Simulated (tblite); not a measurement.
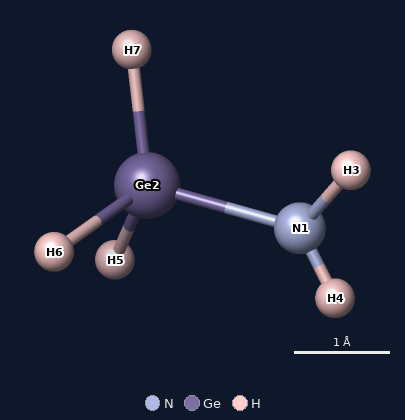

Fig. 1: The structure as given in the input (ball-and-stick view, seen at a tilt; atoms are numbered from 1 in the order of the input). Sticks mark near contacts. Bond lengths as drawn: Ge–H 1.43 to 1.67 Å, Ge–N 1.75 Å and H–N 0.82 to 1.13 Å.

**Molecular dynamics of GeNH$_{5}$**

The run: molecular dynamics of GeNH$_{5}$. Method and program: IPEA1-xTB, R-SCC (tblite 0.8.0).

The atoms were displaced at random from an optimised geometry.

**What the program printed**
```
Time[ps]      Etot[eV]     Epot[eV]     Ekin[eV]    T[K]
0.0000        -238.5295    -238.6128       0.0833    92.1
0.0050        -238.8035    -239.1968       0.3932   434.6
0.0100        -239.0559    -239.9126       0.8567   946.9
0.0150        -239.2257    -239.8004       0.5747   635.2
0.0200        -239.3200    -240.4735       1.1535  1274.9
0.0250        -239.3636    -240.1419       0.7784   860.3
0.0300        -239.6627    -240.8459       1.1832  1307.7
0.0350        -239.7890    -240.5474       0.7584   838.2
0.0400        -239.7852    -240.5528       0.7676   848.4
0.0450        -239.8947    -240.8230       0.9283  1026.0
0.0500        -240.0250    -240.6360       0.6110   675.3
0.0550        -240.0138    -240.7820       0.7682   849.0
0.0600        -240.0979    -240.5628       0.4649   513.8
0.0650        -240.1608    -240.6062       0.4454   492.3
0.0700        -240.2150    -240.5775       0.3625   400.7
0.0750        -240.3333    -240.7244       0.3910   432.2
0.0800        -240.2681    -240.6414       0.3733   412.6
0.0850        -240.2914    -240.8763       0.5849   646.5
0.0900        -240.3633    -240.7988       0.4355   481.3
0.0950        -240.4237    -240.9770       0.5533   611.5
0.1000        -240.4811    -241.0429       0.5618   620.9
0.1050        -240.5602    -240.9861       0.4260   470.8
0.1100        -240.5999    -240.9186       0.3187   352.3
0.1150        -240.6530    -240.8757       0.2227   246.1
0.1200        -240.6852    -240.9355       0.2503   276.6
0.1250        -240.6878    -240.9670       0.2792   308.6
0.1300        -240.7111    -241.0154       0.3043   336.3
0.1350        -240.7355    -241.0104       0.2749   303.8
0.1400        -240.8037    -240.9897       0.1860   205.6
0.1450        -240.8144    -240.9999       0.1855   205.0
0.1500        -240.8670    -241.0331       0.1661   183.6
Energy: -241.033100 eV
Dipole: 3.1505 D
N1 -0.2584
Ge2 -0.3039
H3 +0.2145
H4 +0.2148
H5 +0.0384
H6 +0.0543
H7 +0.0402
Final positions (angstrom):
N     -0.556828    -0.895518    -0.112341
Ge     0.043109     0.762385     0.249189
H     -0.182038    -1.631490     0.503141
H     -1.604761    -0.941940    -0.092962
H     -0.133251     1.549034    -0.961198
H     -0.462973     1.616289     1.330388
H      1.525620     0.699317     0.427062
```

**Trajectory as extended XYZ (Å, eV, eV/Å), 14 of the 31 frames kept, from step=0 to step=600**
```
7
Properties=species:S:1:pos:R:3:forces:R:3 step=0 time_fs=0.0 energy=-238.61285 temperature=92.1
N    -0.2536   -0.9764    0.0399   20.5844   4.0832   3.5261
Ge    0.1789    0.7066   -0.1994   -1.3706   2.3478   3.7486
H     0.3797   -1.6485    0.6830   -1.6775   2.2349  -1.9356
H    -0.9897   -1.3431   -0.0190  -19.3128  -9.2900  -1.7561
H    -0.6365    1.2561   -1.2368   -0.5456   0.7265  -1.4343
H    -0.4874    1.4437    1.1442    1.3219  -0.4404  -1.9756
H     1.6097    0.8626   -0.1271    1.0002   0.3380  -0.1731
7
Properties=species:S:1:pos:R:3:forces:R:3 step=40 time_fs=10.0 energy=-239.91261 temperature=946.9
N    -0.2524   -1.0407    0.0873   14.9081   3.2345   3.3129
Ge    0.1812    0.7203   -0.1966   -0.6119   0.6507   1.3870
H     0.3224   -1.7671    0.6356   -1.0538   1.7927  -1.1119
H    -1.0533   -1.3117   -0.0718  -14.0026  -4.8720  -2.7066
H    -0.5021    1.3300   -1.3752    0.2324  -0.3881   0.1113
H    -0.2959    1.5802    0.9946    0.2395  -0.3637  -0.7247
H     1.6409    0.9126   -0.1715    0.2883  -0.0542  -0.2680
7
Properties=species:S:1:pos:R:3:forces:R:3 step=100 time_fs=25.0 energy=-240.14195 temperature=860.3
N    -0.2260   -1.0941    0.0371   -2.7753  -2.7898   1.5791
Ge    0.1809    0.7379   -0.1524    0.0014  -0.2152   1.6394
H     0.3152   -1.7195    0.7734   -1.7126   1.9719  -1.9146
H    -1.3524   -1.5320   -0.0016    4.8897   2.2209   0.3945
H    -0.3893    1.0722   -1.4362   -0.7334   0.4334  -1.0058
H    -0.1311    1.9143    0.8626    0.1566  -1.5575  -0.9183
H     1.6434    0.7802   -0.3871    0.1737  -0.0638   0.2256
7
Properties=species:S:1:pos:R:3:forces:R:3 step=140 time_fs=35.0 energy=-240.54741 temperature=838.2
N    -0.2087   -1.0721   -0.0383   -1.6846  -1.4676   4.5057
Ge    0.1838    0.7336   -0.1275   -0.6129  -0.8171  -2.2064
H     0.3115   -1.3718    0.9233   -1.6322   0.4292  -2.9506
H    -1.2820   -1.2826    0.1906    3.0496   0.5099  -0.6730
H    -0.5647    1.1141   -1.3862    0.4580   0.2339   0.3526
H    -0.1316    1.7543    0.8480   -0.2419   0.6399   1.0719
H     1.6120    0.6176   -0.4228    0.6641   0.4717  -0.1002
7
Properties=species:S:1:pos:R:3:forces:R:3 step=180 time_fs=45.0 energy=-240.82303 temperature=1026.0
N    -0.2015   -1.0524   -0.0357   -0.5976  -1.7699   2.9292
Ge    0.1818    0.7103   -0.1090    0.9134   1.3947  -1.7082
H     0.1837   -1.4500    0.9347   -1.0101   0.9861  -2.7225
H    -1.2444   -1.0689    0.0907    0.8181  -0.4635  -0.1576
H    -0.4414    1.4544   -1.2990    0.2944  -0.7417   0.7867
H    -0.0991    1.5498    1.0507   -0.2639   0.5249   0.8240
H     1.6568    0.8341   -0.3510   -0.1543   0.0693   0.0483
7
Properties=species:S:1:pos:R:3:forces:R:3 step=240 time_fs=60.0 energy=-240.56280 temperature=513.8
N    -0.2639   -1.0447   -0.0393   -3.2280  -2.5159  -0.3334
Ge    0.1898    0.7131   -0.0708   -1.0309   0.0282  -0.8782
H     0.1119   -1.5395    0.7932   -0.2331   0.2784  -0.4684
H    -1.3524   -1.3959   -0.1336    3.7877   1.5785   0.3399
H    -0.5582    1.5697   -1.0225   -0.0056  -0.2927  -0.3511
H    -0.1151    1.3214    1.1840   -0.6217   1.1469   2.1888
H     1.5970    1.0226   -0.1652    1.3317  -0.2234  -0.4976
7
Properties=species:S:1:pos:R:3:forces:R:3 step=280 time_fs=70.0 energy=-240.57749 temperature=400.7
N    -0.3067   -1.0702   -0.1101   -2.2792  -1.7432   0.4932
Ge    0.1857    0.7281   -0.0402   -2.3327  -0.1147  -0.0456
H     0.1377   -1.5965    0.7118   -1.3041   0.5899  -1.5273
H    -1.3992   -1.3858   -0.2904    4.0446   1.1826   1.1042
H    -0.7669    1.4030   -1.0067    0.8906  -0.1938   0.0686
H    -0.2722    1.3808    1.2332    0.5385  -0.0044   0.0047
H     1.6165    0.7625   -0.3085    0.4424   0.2836  -0.0980
7
Properties=species:S:1:pos:R:3:forces:R:3 step=320 time_fs=80.0 energy=-240.64143 temperature=412.6
N    -0.3250   -1.0738   -0.1814   -2.8708  -1.8829   1.7504
Ge    0.1663    0.7298   -0.0135   -0.6455   0.1564   0.1733
H    -0.0002   -1.7366    0.6205   -0.6790   1.5703  -1.8272
H    -1.4410   -1.2894   -0.2586    3.6876   0.8801   0.3317
H    -0.5948    1.3829   -1.1471    0.3801  -0.1148   0.5788
H    -0.1652    1.5324    1.3059    0.5717  -0.9452  -1.4824
H     1.6121    0.6804   -0.4146   -0.4440   0.3362   0.4754
7
Properties=species:S:1:pos:R:3:forces:R:3 step=360 time_fs=90.0 energy=-240.79882 temperature=481.3
N    -0.3533   -1.0606   -0.2034   -1.3912   0.2993   1.0876
Ge    0.1447    0.7259    0.0266    2.1199   0.1951  -0.1572
H    -0.0069   -1.7312    0.5435   -0.9191   0.9974  -1.0627
H    -1.4362   -1.0217   -0.2348    2.2422  -0.6197   0.3386
H    -0.3811    1.4332   -1.1625   -0.3368   0.1657   0.1230
H     0.0742    1.5779    1.2889   -0.4721  -0.6199  -0.5397
H     1.6803    0.8791   -0.2287   -1.2430  -0.4179   0.2104
7
Properties=species:S:1:pos:R:3:forces:R:3 step=420 time_fs=105.0 energy=-240.98612 temperature=470.8
N    -0.4241   -0.9689   -0.1713   -1.8503  -2.2234   0.4210
Ge    0.1348    0.7164    0.0827    0.1098   2.1663   0.7479
H    -0.0677   -1.6201    0.5709   -0.3288   0.5276  -0.7510
H    -1.4879   -1.0911   -0.1647    1.7885   0.2106  -0.0405
H    -0.4662    1.6458   -0.9543    0.3924  -0.5155   0.4074
H    -0.3281    1.3223    1.4284    0.5640  -0.2438  -0.8768
H     1.6394    0.7545   -0.0106   -0.6755   0.0782   0.0920
7
Properties=species:S:1:pos:R:3:forces:R:3 step=460 time_fs=115.0 energy=-240.87570 temperature=246.1
N    -0.4801   -0.9839   -0.1437   -1.5655  -1.4643  -0.0459
Ge    0.1185    0.7331    0.1259    0.8166  -0.4377   0.9072
H    -0.0585   -1.6882    0.5181   -0.8304   0.7832  -0.7817
H    -1.5567   -1.1309   -0.2217    2.5819   0.2681   0.4104
H    -0.4323    1.6416   -0.8681   -0.0489   0.4023  -0.9135
H    -0.5139    1.2484    1.3676    0.3492   0.3279   0.4781
H     1.6474    0.7159    0.1915   -1.3030   0.1205  -0.0547
7
Properties=species:S:1:pos:R:3:forces:R:3 step=500 time_fs=125.0 energy=-240.96695 temperature=308.6
N    -0.5107   -0.9960   -0.1456   -0.3188  -1.4007   0.9926
Ge    0.0998    0.7606    0.1670    0.7634  -1.8517   0.2932
H    -0.1185   -1.7701    0.4801   -0.4861   1.4703  -0.9578
H    -1.5475   -1.2113   -0.1741    1.3765   0.7048   0.0093
H    -0.2379    1.5021   -1.0251   -0.3520   0.7248  -0.8210
H    -0.3799    1.3568    1.4087   -0.4514   0.5589   0.6736
H     1.6006    0.7517    0.3176   -0.5315  -0.2064  -0.1899
7
Properties=species:S:1:pos:R:3:forces:R:3 step=560 time_fs=140.0 energy=-240.98970 temperature=205.6
N    -0.5193   -0.9365   -0.1278   -1.7145  -0.0433   0.0694
Ge    0.0608    0.7678    0.2256    2.0122  -0.5203  -0.4048
H    -0.1536   -1.6901    0.4429    0.5175  -0.3412   0.4510
H    -1.5530   -1.0403   -0.0107    0.6544   0.1202  -0.3494
H    -0.1361    1.5103   -1.0256   -0.2365   0.4145  -0.4890
H    -0.4109    1.6377    1.3182   -0.1269   0.0021   0.4781
H     1.5899    0.5837    0.2701   -1.1061   0.3680   0.2447
7
Properties=species:S:1:pos:R:3:forces:R:3 step=600 time_fs=150.0 energy=-241.03310 temperature=183.6
N    -0.5568   -0.8955   -0.1123   -1.3408  -1.0767   0.0729
Ge    0.0431    0.7624    0.2492    1.3294   0.4052   0.1487
H    -0.1820   -1.6315    0.5031   -0.2958   0.0854  -0.0654
H    -1.6048   -0.9419   -0.0930    1.0076  -0.2315  -0.0111
H    -0.1333    1.5490   -0.9612   -0.2217   0.6501  -0.9324
H    -0.4630    1.6163    1.3304   -0.3771   0.2104   0.7108
H     1.5256    0.6993    0.4271   -0.1017  -0.0428   0.0765
```

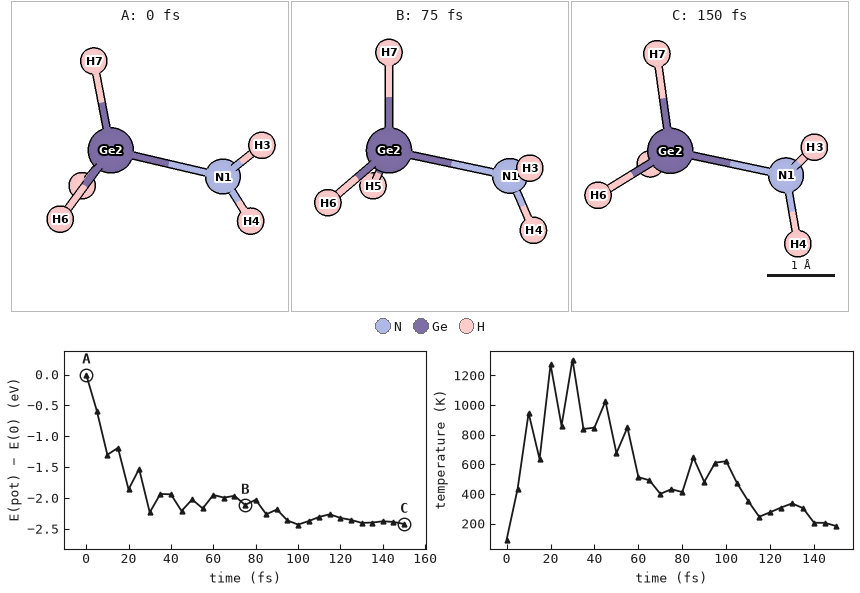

Fig. 2: Frames of the molecular dynamics (ball-and-stick, seen at a tilt) above the curves, on which the letters mark them. The trajectory kept here has 31 frames over 150 fs. The temperature starts at 92 K, ranges from 92 to 1308 K and averages 381 K over the second half. The potential energy ends 2.420 eV below its first value. After an unweighted best fit of the last frame on the first, the root-mean-square displacement is 0.18 Å.

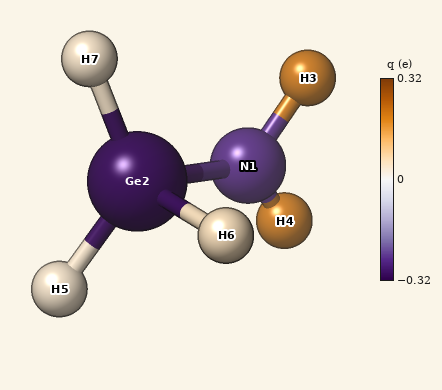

Fig. 3: Mulliken charges, as the colour of each atom (ball-and-stick view, seen at a tilt; atoms are numbered from 1 in the order of the input). By element: N −0.26, Ge −0.30 and H +0.04 to +0.21 e.

The run was set up as follows.

**Input file (job.py)**
```python
"""IPEA1-xTB molecular dynamics with ASE"""
import json
import numpy as np
from ase.io import read
from tblite.ase import TBLite
from ase.units import Debye
from ase import units
from ase.md.velocitydistribution import MaxwellBoltzmannDistribution, Stationary, ZeroRotation
from ase.md.langevin import Langevin

mol = read("start.xyz")
start = mol.get_positions()

mol.calc = TBLite(method="IPEA1-xTB", verbosity=0)
MaxwellBoltzmannDistribution(mol, temperature_K=200, rng=np.random.default_rng(979))
Stationary(mol)
ZeroRotation(mol)
dyn = Langevin(mol, timestep=0.25 * units.fs, temperature_K=200, friction=0.02 / units.fs, fixcm=False, rng=np.random.default_rng(979), trajectory="md.traj", logfile="-", loginterval=20)
dyn.run(600)
print(f"Energy: {mol.get_potential_energy():.6f} eV")
print(f"Dipole: {np.linalg.norm(mol.get_dipole_moment()) / Debye:.4f} D")
for a, q in zip(mol, mol.get_charges()):
    print(f"{a.symbol}{a.index + 1} {q:+.4f}")
print("Final positions (angstrom):")
for a in mol:
    print(f"{a.symbol:<2} {a.x:12.6f} {a.y:12.6f} {a.z:12.6f}")
json.dump(dict(energy=mol.get_potential_energy(), forces=mol.get_forces().tolist(), dipole=mol.get_dipole_moment().tolist(), charges=mol.get_charges().tolist(),
               symbols=mol.get_chemical_symbols(), start=start.tolist(), final=mol.positions.tolist()), open("results.json", "w"))
```

**File start.xyz**
```
7

N     -0.253609    -0.976408     0.039946
Ge     0.178905     0.706594    -0.199454
H      0.379683    -1.648497     0.683038
H     -0.989690    -1.343131    -0.018982
H     -0.636510     1.256095    -1.236774
H     -0.487368     1.443668     1.144193
H      1.609725     0.862548    -0.127142
```

Run as:
```bash
python job.py
```

**Results in brief**

| quantity | value |
| --- | --- |
| outcome | finished |
| mean temperature over the second half | 381 K |
| trajectory | 31 frames kept, 150 fs |
| potential energy (last step) | −8.857803 hartree |
| largest force (last step) | 1.721 eV/Å |
| dipole moment (last step) | 3.15 D |
| hardware | 1 thread of Intel Xeon @ 2.50GHz (Skylake/Cascade Lake), 64 GiB of memory available, shared host |
| wall time | 3.3 s |
| peak memory | 0.11 GiB |

**Remarks**

So short a trajectory is not equilibrated.
